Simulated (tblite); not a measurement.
# Relaxed scan of B₆SiH₁₂

B₆SiH₁₂ (nido-B6H10 (SiH3 for H, site b on B)), computed with GFN2-xTB relaxed scan under a harmonic restraint, gas phase (tblite 0.8.0).

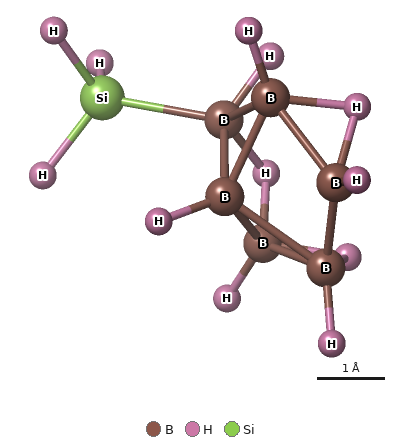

The structure as given in the input (ball-and-stick view, seen at a tilt). Bond lengths as drawn: B–B 1.62 to 1.89 Å, B–H 1.17 to 1.35 Å, B–Si 1.97 Å and H–Si 1.47 to 1.48 Å.

Input:
```
{"job": {"xc": "GFN2-xTB", "basis": "xTB", "coordinate": [["d", [16, 1], 1], ["d", [16, 4], -1]], "kind": "drive"}, "charge": 0, "multiplicity": 1}
B     -0.840426    -1.967233    -0.094494
B     -1.257767    -0.414599     0.612930
B      0.947227    -0.244553    -1.220766
B     -0.104382     0.943537    -0.187116
B      0.469860    -0.706622     0.314446
B      0.327017    -1.834477    -1.210460
H     -1.139051    -2.917654     0.534016
H     -1.783381    -0.312879     1.661610
H      1.898866     0.221752    -1.720323
Si     0.520394     2.330568     1.060581
H     -0.283402     3.575244     0.989128
H      1.900430     2.783408     0.805249
H      0.490926     1.982658     2.491964
H      1.224386    -0.858205     1.205712
H      1.019347    -2.670389    -1.665663
H     -1.914210    -1.169758    -0.220621
H     -1.416733     0.718316     0.017551
H     -0.226002     1.387431    -1.295435
H      0.157077    -0.837283    -2.085771
```

The first line tells a small driver script what to run in tblite; the rest is the geometry in Å.

Run on 1 CPU thread, shared host.

Run as:
```bash
OMP_NUM_THREADS=1 python <driver script> task.json out
```

What the program printed:
```
point  coordinate     E/eV
  0     -0.959     -412.41826
  1     -0.822     -412.33246
  2     -0.678     -412.19451
  3     -0.489     -412.38300
  4     -0.340     -412.31115
  5     -0.189     -412.21888
  6     -0.036     -412.11289
```

Key numbers:

- outcome: converged
- wall time: 1.1 s
- peak memory: 0.18 GiB

Hardware used: one thread of Arm Neoverse V1. The machine was shared with other jobs.
